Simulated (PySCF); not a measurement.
## Run report: C3H10SSi, NMR shielding calculation

C3H10SSi, SMILES CSCC[SiH3], computed with GIAO PBE0/pcSseg-1 NMR shielding, non-relativistic, gas phase (PySCF 2.14.0).

The geometry comes from this level: GFN2-xTB, NEB image 4 of 0 to 8. It belongs to a series of runs on one base structure; here: NEB image 4 of 0 to 8. Figures and captions count atoms from 1; the log counts them from 0 in places.

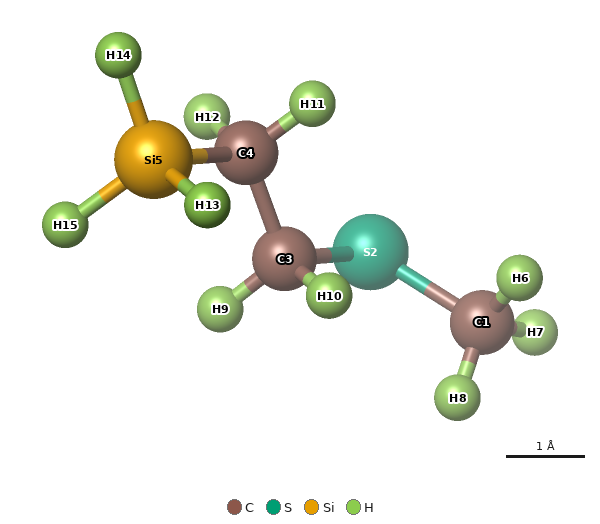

Fig. 1: The input geometry (ball-and-stick view, seen at a tilt; atoms are numbered from 1 in the order of the input). Bond lengths as drawn: C–C 1.52 Å, C–H 1.08 to 1.09 Å, C–S 1.82 to 1.84 Å, C–Si 1.91 Å and H–Si 1.46 Å.

Results in brief:

| quantity | value |
| --- | --- |
| outcome | converged |
| total energy | −807.550992 hartree |
| HOMO | −6.25 eV |
| LUMO | 0.63 eV |
| dipole moment | 1.45 D |
| isotropic shielding, C | 147.0 to 172.3 ppm |
| isotropic shielding, S | 529.2 ppm |
| isotropic shielding, Si | 422.2 ppm |
| isotropic shielding, H | 27.8 to 30.8 ppm |
| hardware | 1 CPU thread, shared host |
| wall time | 37 s |
| peak memory | 0.74 GiB |

The input:
```
{"job": {"kind": "nmr", "xc": "PBE0", "basis": "pcSseg-1", "pop": false}, "charge": 0, "multiplicity": 1}
C     -2.867100    -0.280900    -0.138000
S     -1.664400    -0.255300     1.223100
C     -0.097400    -0.484000     0.282000
C      0.923800     0.588000     0.604200
Si     2.566900     0.326400    -0.324100
H     -2.746200     0.606400    -0.753200
H     -3.852500    -0.286500     0.315600
H     -2.727000    -1.184100    -0.725900
H      0.280000    -1.473900     0.538300
H     -0.369100    -0.470000    -0.771300
H      0.501200     1.565500     0.365300
H      1.108100     0.587500     1.679500
H      2.322700     0.373800    -1.767800
H      3.509900     1.380300     0.046900
H      3.106700    -0.985300     0.036600
```

The first line tells a small driver script what to run in PySCF; the rest is the geometry in Å.

Command:
```bash
OMP_NUM_THREADS=1 python <driver script> task.json out
```

What the program printed:
```
coarse grid: 12712 points
cycle   1  E = -807.4925056105  dE =  1.297e-01  |g| = 3.066e-01  |ddm| = 3.313e+00
cycle   2  E = -807.4926794043  dE = -1.738e-04  |g| = 3.157e-01  |ddm| = 6.444e-01
cycle   3  E = -807.5186669408  dE = -2.599e-02  |g| = 4.009e-02  |ddm| = 3.162e-01
cycle   4  E = -807.5190262860  dE = -3.593e-04  |g| = 1.856e-02  |ddm| = 6.953e-02
cycle   5  E = -807.5191130635  dE = -8.678e-05  |g| = 4.205e-03  |ddm| = 2.506e-02
cycle   6  E = -807.5191169518  dE = -3.888e-06  |g| = 1.539e-03  |ddm| = 4.837e-03
final grid: 111016 points
cycle   7  E = -807.5509723442  dE = -2.039e-05  |g| = 8.908e-03  |ddm| = 2.258e-02
cycle   8  E = -807.5509595327  dE =  1.281e-05  |g| = 1.137e-02  |ddm| = 1.698e-02
cycle   9  E = -807.5509919957  dE = -3.246e-05  |g| = 4.232e-04  |ddm| = 1.011e-02
cycle  10  E = -807.5509920393  dE = -4.359e-08  |g| = 1.687e-04  |ddm| = 7.255e-04
cycle  11  E = -807.5509920461  dE = -6.794e-09  |g| = 5.470e-05  |ddm| = 1.879e-04
cycle  12  E = -807.5509920469  dE = -7.769e-10  |g| = 8.793e-06  |ddm| = 6.386e-05
```

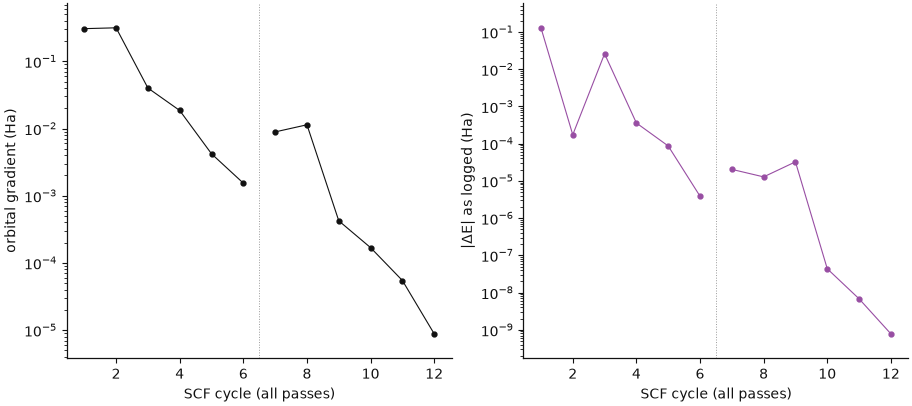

Fig. 2: Convergence of the self-consistent field: orbital gradient and size of the energy change against the SCF cycle. The dotted line marks the change from a coarse to the final integration grid. The first 6 cycles use a coarse grid, the final grid takes over at cycle 7, and the field converges after 12 cycles in all.

```
converged SCF energy = -807.5509920469

GIAO shielding tensors (ppm)
atom      isotropic    diamagn.    paramagn.     s11        s22        s33       span
  0 C      163.681     250.821     -87.140    140.138    165.799    185.105     44.967
  1 S      529.179    1056.721    -527.542    342.260    456.661    788.616    446.356
  2 C      147.027     251.180    -104.153    116.104    149.099    175.878     59.775
  3 C      172.284     251.374     -79.090    155.872    171.909    189.070     33.198
  4 Si     422.233     879.256    -457.023    394.674    403.959    468.066     73.391
  5 H       29.242      30.795      -1.552     23.699     28.087     35.941     12.242
  6 H       29.883      28.435       1.448     24.791     26.516     38.343     13.551
  7 H       29.575      30.215      -0.640     24.438     27.717     36.571     12.133
  8 H       28.479      32.347      -3.869     21.755     29.979     33.703     11.949
  9 H       30.116      34.296      -4.180     24.139     32.303     33.906      9.767
 10 H       30.587      31.629      -1.042     25.780     30.459     35.523      9.743
 11 H       30.764      31.023      -0.259     25.564     30.487     36.240     10.676
 12 H       28.018      28.938      -0.921     24.607     26.552     32.894      8.286
 13 H       27.788      28.192      -0.404     24.335     25.383     33.647      9.312
 14 H       28.011      28.788      -0.776     24.592     26.365     33.077      8.485
```

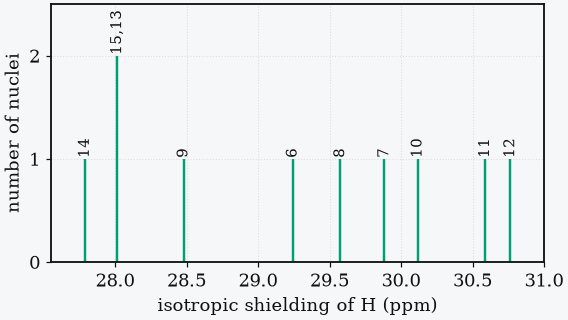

Fig. 3: Isotropic shieldings of the hydrogen nuclei in this fixed geometry, labelled by atom number; shielding grows to the right, so chemical shift grows to the left. The least shielded is H14 (27.8 ppm), the most shielded H12 (30.8 ppm).

Hardware: one thread of Intel Xeon at 2.5 GHz. The machine was shared with other jobs.
